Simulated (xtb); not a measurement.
Geometry relaxation of C₄H₈Ge (part 1 of 2)

- system: C₄H₈Ge, SMILES [GeH3][C]1=CCC1
- method: GFN2-xTB, GBSA solvent thf (xtb 6.7.1 later snapshot)

The geometry was optimised with GFN2-xTB.

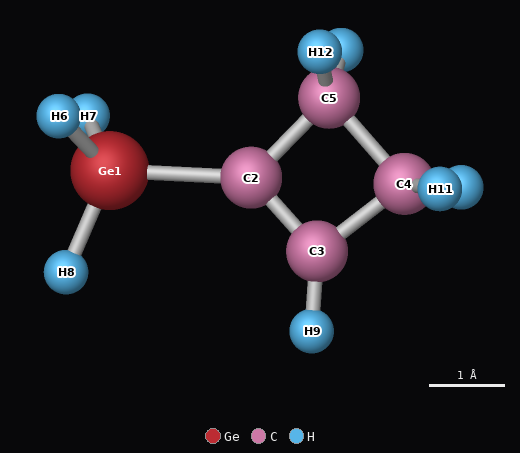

Figure 1. The structure as given in the input (ball-and-stick view, seen at a tilt; atoms are numbered from 1 in the order of the input). Sticks mark near contacts. Bond lengths as drawn: C–C 1.34 to 1.55 Å, C–Ge 1.93 Å, C–H 1.08 to 1.09 Å and Ge–H 1.49 Å.

**Input file (coord)**
```
$coord
     -3.782097865826      1.591489547637      0.071129291331  ge
     -0.510528409829     -0.020598014758      0.044219591316  c
      0.311880399608     -2.394169616333      0.322198304249  c
      3.049073102084     -1.735429986550      0.008088027813  c
      2.129400089012      1.020622182649     -0.317625167027  c
     -3.918006968709      3.571034354967      2.082005757806  h
     -4.296367933382      2.880490634506     -2.389615376373  h
     -5.824268196925     -0.294457124739      0.534490137089  h
     -0.612857079477     -4.175236488793      0.654166492562  h
      3.966289471193     -2.546254774843     -1.647671105322  h
      4.230473183416     -2.066906846071      1.661806256735  h
      2.760795381772      2.324552105902      1.144285860245  h
      2.496214827063      1.844920718211     -2.167478070423  h
$end
```

**File .CHRG**
```
0
```

**File .UHF**
```
0
```

**File xtb.inp**
```
$gbsa
   gbsagrid=tight
$end
```

Command:
```bash
xtb coord -I xtb.inp --gfn 2 --gbsa thf --opt > out.txt 2> xtb.err
```

**What the program printed**
```
* xtb version 6.7.1
   ID    Z sym.   atoms
    1   32 ge     1
    2    6 c      2-5
    3    1 h      6-13

           -------------------------------------------------
          |                Calculation Setup                |
           -------------------------------------------------

          program call               : xtb coord -I xtb.inp --gfn 2 --gbsa thf --opt
          coordinate file            : coord
          omp threads                :                     1

           -------------------------------------------------
          |                 G F N 2 - x T B                 |
           -------------------------------------------------

      * Hamiltonian:
        H0-scaling (s, p, d)           1.850000    2.230000    2.230000
        zeta-weighting                 0.500000
      * Dispersion:
        s8                             2.700000
        a1                             0.520000
        a2                             5.000000
        s9                             5.000000
      * Repulsion:
        kExp                           1.500000    1.000000
        rExp                           1.000000
      * Coulomb:
        alpha                          2.000000
        third order                    shell-resolved
        anisotropic                    true
        a3                             3.000000
        a5                             4.000000
        cn-shift                       1.200000
        cn-exp                         4.000000
        max-rad                        5.000000

      * Solvation model:               GBSA
        Solvent                        thf
        Parameter file                 internal GFN2-xTB/GBSA
        Dielectric constant                7.6000E+00
        Reference state                gsolv [1 M gas/solution]
        Free energy shift                  3.3994E-03 Eh       2.1331E+00 kcal/mol
        Temperature                        2.9815E+02 K
        Density                            8.8300E-01 kg/L
        Solvent mass                       7.2106E+01 g/mol
        Interaction kernel             Still
        Born radius scaling (c1)           1.5128E+00
        Born radii integrator          GBOBC
        Born offset                        6.0704E-04 a0       1.1471E-03 AA
        H-bond correction              true
        Ion screening                  false
        Surface tension                    1.0000E-05 Eh       1.5569E+01 dyn/cm
        Grid points                               974 per atom

          ...................................................
          :                      SETUP                      :
          :.................................................:
          :  # basis functions                  34          :
          :  # atomic orbitals                  33          :
          :  # shells                           19          :
          :  # electrons                        28          :
          :  max. iterations                   250          :
          :  Hamiltonian                  GFN2-xTB          :
          :  restarted?                      false          :
          :  GBSA solvation                   true          :
          :  PC potential                    false          :
          :  electronic temp.          300.0000000     K    :
          :  accuracy                    1.0000000          :
          :  -> integral cutoff          0.2500000E+02      :
          :  -> integral neglect         0.1000000E-07      :
          :  -> SCF convergence          0.1000000E-05 Eh   :
          :  -> wf. convergence          0.1000000E-03 e    :
          :  Broyden damping             0.4000000          :
          :  net charge                          0          :
          :  unpaired electrons                  0          :
          ...................................................

 iter      E             dE          RMSdq      gap      omega  full diag
   1    -14.6565450 -0.146565E+02  0.381E+00    4.51       0.0  T
   2    -14.6860926 -0.295476E-01  0.405E+00    4.73       1.0  T
   3    -14.7099928 -0.239002E-01  0.220E+00    4.70       1.0  T
   4    -14.7072045  0.278823E-02  0.107E+00    4.69       1.0  T
   5    -14.7108133 -0.360874E-02  0.948E-02    4.67       1.0  T
   6    -14.7108097  0.355136E-05  0.370E-02    4.67       1.0  T
   7    -14.7108166 -0.683587E-05  0.151E-02    4.67       1.8  T
   8    -14.7108183 -0.168271E-05  0.412E-03    4.67       6.7  T
   9    -14.7108183 -0.100458E-07  0.194E-03    4.67      14.3  T
  10    -14.7108183 -0.423447E-08  0.933E-04    4.67      29.7  T
  11    -14.7108183 -0.595280E-09  0.474E-04    4.67      58.5  T

   *** convergence criteria satisfied after 11 iterations ***

         #    Occupation            Energy/Eh            Energy/eV
      -------------------------------------------------------------
         1        2.0000           -0.6465388             -17.5932
       ...           ...                  ...                  ...
         8        2.0000           -0.4744500             -12.9104
         9        2.0000           -0.4503724             -12.2553
        10        2.0000           -0.4390505             -11.9472
        11        2.0000           -0.4377593             -11.9120
        12        2.0000           -0.4228530             -11.5064
        13        2.0000           -0.3999990             -10.8845
        14        2.0000           -0.3914148             -10.6509 (HOMO)
        15                         -0.2198509              -5.9824 (LUMO)
        16                         -0.1122786              -3.0553
        17                         -0.1089822              -2.9656
        18                         -0.0907730              -2.4701
        19                          0.0125580               0.3417
       ...                                ...                  ...
        33                          1.0680746              29.0638
      -------------------------------------------------------------
                  HL-Gap            0.1715639 Eh            4.6685 eV
             Fermi-level           -0.3056329 Eh           -8.3167 eV

 SCC (total)                   0 d,  0 h,  0 min,  0.006 sec
 SCC setup                      ...        0 min,  0.001 sec (  8.839%)
 Dispersion                     ...        0 min,  0.000 sec (  1.015%)
 classical contributions        ...        0 min,  0.000 sec (  0.186%)
 integral evaluation            ...        0 min,  0.001 sec ( 12.071%)
 iterations                     ...        0 min,  0.003 sec ( 51.061%)
 molecular gradient             ...        0 min,  0.002 sec ( 25.620%)
 printout                       ...        0 min,  0.000 sec (  0.995%)

         :::::::::::::::::::::::::::::::::::::::::::::::::::::
         ::                     SUMMARY                     ::
         :::::::::::::::::::::::::::::::::::::::::::::::::::::
         :: total energy             -14.504452082003 Eh    ::
         :: w/o Gsasa/hb/shift       -14.496169004900 Eh    ::
         :: gradient norm              0.002730333950 Eh/a0 ::
         :: HOMO-LUMO gap              4.668491717367 eV    ::
         ::.................................................::
         :: SCC energy               -14.710807705358 Eh    ::
         :: -> isotropic ES            0.000351402834 Eh    ::
         :: -> anisotropic ES          0.002683971261 Eh    ::
         :: -> anisotropic XC          0.008647132245 Eh    ::
         :: -> dispersion             -0.007677184280 Eh    ::
         :: -> Gsolv                  -0.008472218606 Eh    ::
         ::    -> Gelec               -0.000189141504 Eh    ::
         ::    -> Gsasa               -0.011232653144 Eh    ::
         ::    -> Ghb                 -0.000449789015 Eh    ::
         ::    -> Gshift               0.003399365057 Eh    ::
         :: repulsion energy           0.206355623356 Eh    ::
         :: add. restraining           0.000000000000 Eh    ::
         :: total charge               0.000000000000 e     ::
         :::::::::::::::::::::::::::::::::::::::::::::::::::::

      -----------------------------------------------------------
     |                   =====================                   |
     |                        A N C O P T                        |
     |                   =====================                   |
     |               Approximate Normal Coordinate               |
     |                Rational Function Optimizer                |
      -----------------------------------------------------------

          ...................................................
          :                      SETUP                      :
          :.................................................:
          :   optimization level            normal          :
          :   max. optcycles                   200          :
          :   ANC micro-cycles                  20          :
          :   degrees of freedom                33          :
          :.................................................:
          :   RF solver                   davidson          :
          :   write xtbopt.log                true          :
          :   linear?                        false          :
          :   energy convergence         0.5000000E-05 Eh   :
          :   grad. convergence          0.1000000E-02 Eh/α :
          :   maximum RF displ.          1.0000000          :
          :   Hlow (freq-cutoff)         0.1000000E-01      :
          :   Hmax (freq-cutoff)         5.0000000          :
          :   S6 in model hess.         20.0000000          :
          ...................................................

generating ANC from exact Hessian ...
Using Lindh-Hessian (1995)
 Shifting diagonal of input Hessian by    8.8680640207538311E-003
 Lowest  eigenvalues of input Hessian
    0.000000    0.000000    0.000000    0.000000    0.000000    0.000000
    0.010000    0.012389    0.013890    0.018753    0.020972    0.022653
    0.027559    0.034474    0.036865    0.051977    0.054740    0.054956
 Highest eigenvalues
    0.995166    1.076371    1.195269    1.386339    1.484244    1.787851

........................................................................
.............................. CYCLE    1 ..............................
........................................................................

 iter      E             dE          RMSdq      gap      omega  full diag
   1    -14.7108183 -0.147108E+02  0.364E-05    4.67       0.0  T
   2    -14.7108183 -0.781597E-13  0.228E-05    4.67    1215.1  T
   3    -14.7108183  0.156675E-11  0.217E-05    4.67    1280.3  T
     SCC iter.                  ...        0 min,  0.001 sec
     gradient                   ...        0 min,  0.002 sec
 * total energy  :   -14.5044521 Eh     change       -0.1174403E-09 Eh
   gradient norm :     0.0027305 Eh/α   predicted     0.0000000E+00 (-100.00%)
   displ. norm   :     0.0386012 α      lambda       -0.4576222E-04
   maximum displ.:     0.0369649 α      in ANC's #5, #6, #20, ...

........................................................................
.............................. CYCLE    2 ..............................
........................................................................

 iter      E             dE          RMSdq      gap      omega  full diag
   1    -14.7102651 -0.147103E+02  0.133E-01    4.66       0.0  T
   2    -14.7102664 -0.138053E-05  0.637E-02    4.66       1.0  T
   3    -14.7102605  0.597097E-05  0.615E-02    4.66       1.0  T
   4    -14.7102681 -0.762737E-05  0.123E-02    4.66       2.3  T
   5    -14.7102681 -0.114190E-07  0.101E-02    4.66       2.7  T
   6    -14.7102681 -0.330385E-07  0.802E-03    4.66       3.5  T
   7    -14.7102682 -0.991172E-07  0.321E-04    4.66      86.4  T
   8    -14.7102682 -0.627365E-09  0.126E-04    4.66     220.7  T
     SCC iter.                  ...        0 min,  0.002 sec
     gradient                   ...        0 min,  0.002 sec
 * total energy  :   -14.5044747 Eh     change       -0.2260255E-04 Eh
   gradient norm :     0.0009778 Eh/α   predicted    -0.2291632E-04 (   1.39%)
   displ. norm   :     0.0082297 α      lambda       -0.3517810E-05
   maximum displ.:     0.0038408 α      in ANC's #6, #14, #20, ...

........................................................................
.............................. CYCLE    3 ..............................
........................................................................

 iter      E             dE          RMSdq      gap      omega  full diag
   1    -14.7098385 -0.147098E+02  0.179E-02    4.66       0.0  T
   2    -14.7098385 -0.248207E-07  0.112E-02    4.66       2.5  T
   3    -14.7098383  0.180305E-06  0.426E-03    4.66       6.5  T
   4    -14.7098385 -0.198133E-06  0.812E-04    4.66      34.1  T
   5    -14.7098385 -0.225370E-08  0.421E-04    4.66      65.8  T
     SCC iter.                  ...        0 min,  0.002 sec
     gradient                   ...        0 min,  0.002 sec
 * total energy  :   -14.5044770 Eh     change       -0.2302016E-05 Eh
   gradient norm :     0.0002549 Eh/α   predicted    -0.1758052E-05 ( -23.63%)
   displ. norm   :     0.0033560 α      lambda       -0.1792788E-06
   maximum displ.:     0.0019377 α      in ANC's #3, #1, #6, ...

   *** GEOMETRY OPTIMIZATION CONVERGED AFTER 3 ITERATIONS ***

------------------------------------------------------------------------
 total energy gain   :        -0.0000249 Eh       -0.0156 kcal/mol
 total RMSD          :         0.0103680 a0        0.0055 Å
 total power (kW/mol):        -0.0217957 (step)   -4.1757 (real)
------------------------------------------------------------------------

 ANCopt (total)                0 d,  0 h,  0 min,  0.016 sec
 optimizer setup                ...        0 min,  0.000 sec (  0.333%)
 model hessian                  ...        0 min,  0.001 sec (  5.345%)
 ANC generation                 ...        0 min,  0.000 sec (  1.443%)
 coordinate transformation      ...        0 min,  0.000 sec (  0.167%)
 single point calculation       ...        0 min,  0.013 sec ( 85.254%)
 optimization log               ...        0 min,  0.000 sec (  1.298%)
 hessian update                 ...        0 min,  0.000 sec (  0.145%)
 rational function              ...        0 min,  0.000 sec (  1.832%)

================
 final structure:
================
$coord
       -3.77895068890618        1.58872375099336        0.07122203027442      ge
       -0.50397558907983       -0.02233391918516        0.04396999655003      c
        0.31776444400616       -2.39790875452166        0.32299348168031      c
        3.05573048267077       -1.73769290610011        0.00798596060314      c
        2.13717567000173        1.02030083068282       -0.31862155491412      c
       -3.93610729638268        3.57493558517973        2.08201983999602      h
       -4.31278313557842        2.88759649291770       -2.38672414732114      h
       -5.84085278157072       -0.28455130587122        0.53253909587830      h
       -0.60973702158797       -4.17790534569978        0.65548913188001      h
        3.96918265225372       -2.54903733168746       -1.64869447842747      h
        4.23441140309340       -2.06861132907406        1.66281447184225      h
        2.76654342752030        2.32354726370398        1.14436464768184      h
        2.50159843355973        1.84299366044687       -2.16935847572258      h
$end

 Bond Distances (Angstroems)
```

Cost: the xtb run behind this (13 atoms in its input) needed 0.05 s of wall time on one thread of Arm Neoverse V1. The host was shared with other jobs.
